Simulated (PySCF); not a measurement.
## Frequency calculation of GaBr

- system: GaBr
- method: PBE0-D3(BJ)/def2-TZVPD harmonic vibrations by differences of gradients, gas phase (PySCF 2.14.0)

The geometry comes from this level: PBE0-D3(BJ)/def2-TZVPD.

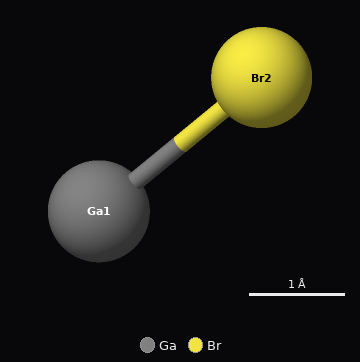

Fig. 1: The structure (ball-and-stick view, seen at an oblique angle; atoms are numbered from 1 in the order of the input). Sticks mark near contacts. Bond lengths as drawn: Br–Ga 2.37 Å.

**Input file**
```
{"job": {"kind": "irdft", "xc": "PBE0", "basis": "def2-TZVPD", "disp": "d3bj", "grid": 3}, "charge": 0, "multiplicity": 1, "parts": [{"atoms": "0-0", "charge": 1, "multiplicity": 1}, {"atoms": "1-1", "charge": -1, "multiplicity": 1}]}
Ga    -0.068226    -0.099544    -0.183280
Br     0.307230     0.239466    -2.503340
```

The first line tells a small driver script what to run in PySCF; the rest is the geometry in Å.

Command:
```bash
OMP_NUM_THREADS=1 python <driver script> task.json out
```

**Output**
```
coarse grid: 14752 points
cycle   1  E = -4498.4730164818  dE = -1.531e+00  |g| = 6.819e-01  |ddm| = 1.250e+00
cycle   2  E = -4498.4118602814  dE =  6.116e-02  |g| = 9.295e-01  |ddm| = 1.086e+00
cycle   3  E = -4498.5257072174  dE = -1.138e-01  |g| = 1.177e-01  |ddm| = 6.726e-01
cycle   4  E = -4498.5273349851  dE = -1.628e-03  |g| = 1.697e-02  |ddm| = 8.693e-02
cycle   5  E = -4498.5273977268  dE = -6.274e-05  |g| = 6.407e-03  |ddm| = 2.403e-02
cycle   6  E = -4498.5274117592  dE = -1.403e-05  |g| = 2.666e-04  |ddm| = 8.220e-03
cycle   7  E = -4498.5274118042  dE = -4.502e-08  |g| = 9.165e-05  |ddm| = 7.430e-04
final grid: 41328 points
cycle   8  E = -4498.5274157777  dE = -1.117e-08  |g| = 1.365e-04  |ddm| = 4.924e-04
cycle   9  E = -4498.5274157734  dE =  4.322e-09  |g| = 2.133e-04  |ddm| = 3.111e-04
cycle  10  E = -4498.5274157825  dE = -9.108e-09  |g| = 1.076e-05  |ddm| = 1.667e-04
cycle  11  E = -4498.5274157825  dE = -3.456e-11  |g| = 3.509e-06  |ddm| = 1.691e-05
```

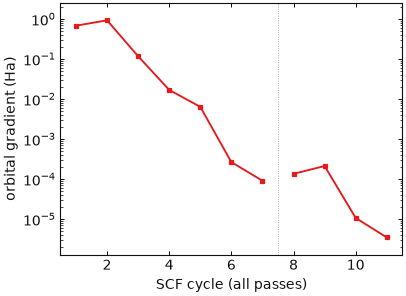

Fig. 2: Convergence of the self-consistent field: orbital gradient against the SCF cycle. The dotted line marks the change from a coarse to the final integration grid. The first 7 cycles use a coarse grid, the final grid takes over at cycle 8, and the field converges after 11 cycles in all.

```
converged SCF energy = -4498.5274157825

mode    cm-1     km/mol
  1     264.5     58.45
```

**Results in brief**

- outcome: converged
- total energy: −4498.527416 hartree
- hardware: 1 CPU thread, shared host
- wall time: 55 s
- peak memory: 0.49 GiB

Hardware: one thread of Arm Neoverse V1. The machine was shared with other jobs.
